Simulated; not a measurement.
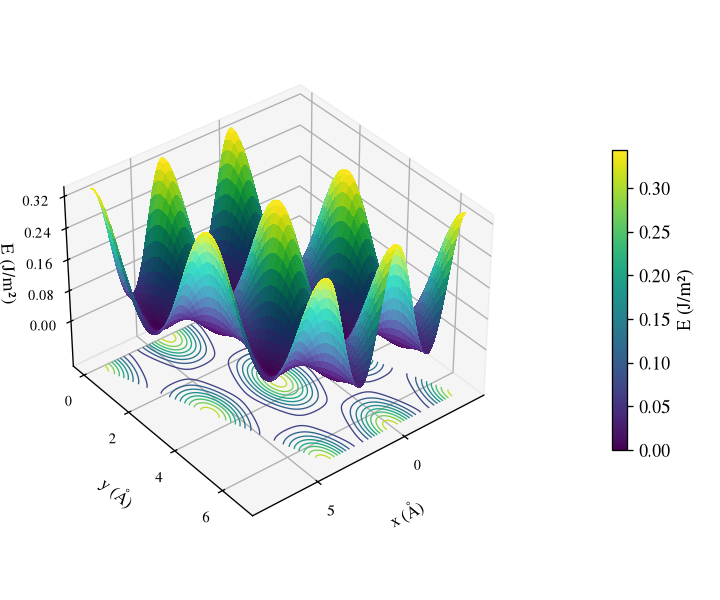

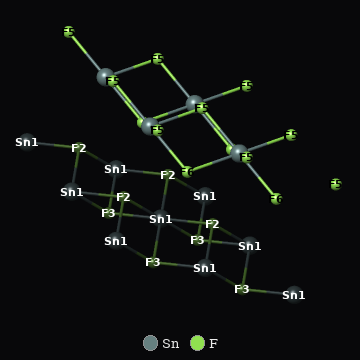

Energy landscape of a bilayer of two SnF₂ sheets of the 1T type, the upper one turned by 180 degrees about the normal (6 atoms in the cell). The upper layer of a bilayer is slid over the lower one; relaxed at each slide: nothing; the origin of the map has F6 above F2; the distance between the facing planes is held at 2.47 Å. Places are given modulo a cell vector. The map is drawn in real space over the plane of the slide. The scan uses a 6 × 6 grid; 7 points were computed and 29 follow by symmetry. Energies: J/m², counted from the lowest grid point. At a held distance the lowest stacking need not be the one that binds best once the distance relaxes. Level of theory: DFT PBE+D3(BJ), scalar-relativistic, plane waves, PAW. Settings: cutoff 420 eV, k-mesh 9×9×1, gaussian smearing 0.05 eV, no spin polarisation.

Drawn: a relief with its contours projected below. Between grid points the surface is interpolated. The second picture is the structure at the lowest point; the lower layer is drawn fainter.

**Where are the wells?**

The lowest grid point is at (2/6, 4/6) of the cell vectors; the map holds 2 wells of about this depth. The highest grid point, (0/6, 0/6) of the cell vectors, lies 0.344 J/m² above the lowest. On the interpolated surface the easiest way out of the lowest well to a well of about the same depth near (4/6, 2/6) of the cell vectors passes a barrier of about 0.029 J/m². Facing atoms of the upper layer at the lowest point: F above F of a deeper plane, the Sn behind them above F; at the highest: F above F, the Sn behind them above Sn.

Grid values (J/m²):

```csv
"second ↓, first →",0/6,1/6,2/6,3/6,4/6,5/6
5/6,0.256,0.137,0.031,0.031,0.137,0.256
4/6,0.099,0.031,0.000,0.031,0.099,0.137
3/6,0.029,0.031,0.031,0.029,0.031,0.031
2/6,0.099,0.137,0.099,0.031,0.000,0.031
1/6,0.256,0.256,0.137,0.031,0.031,0.137
0/6,0.344,0.256,0.099,0.029,0.099,0.256
```

The input of one point:

```yaml
crystal:
  lattice:
    - [3.8898698232, 0.0, 0.0]
    - [-1.9449349116, 3.3687260843, 0.0]
    - [0.0, 0.0, 21.3710292608]
  atoms:
    - { symbol: Sn, position: [0.0, 0.0, 0.2558490398] }
    - { symbol: F, position: [0.3333333333, 0.6666666667, 0.3011326479] }
    - { symbol: F, position: [0.6666666667, 0.3333333333, 0.2105654316] }
    - { symbol: Sn, position: [1.3333333333, 1.6666666667, 0.4619932819] }
    - { symbol: F, position: [1.0, 1.0, 0.5072768901] }
    - { symbol: F, position: [0.6666666667, 1.3333333333, 0.4167096737] }
basis:
  ecutwfc: 420
kpoints:
  mp_grid: { grid: [9, 9, 1] }
hamiltonian:
  xc: pbe
  dispersion: d3bj
scf:
  occupations: { method: gaussian, width: 0.05 }
output:
  forces: true
  eigenvalues: true
  write_density: true
  write_potential: true
  elf: true
  volumetric_format: npy
efield:
  axis: 3
  dipole_correction: true
  ramp_width: 0.04
```

Each point was launched as `dft run input.yaml --threads 1 --pin off --max-ram 3072MiB --backend cpu --events-out ev --progress --plain --runs-dir out`. The whole map (7 points run) took 2.9 min on 1 thread of Arm Neoverse V1 (shared host).
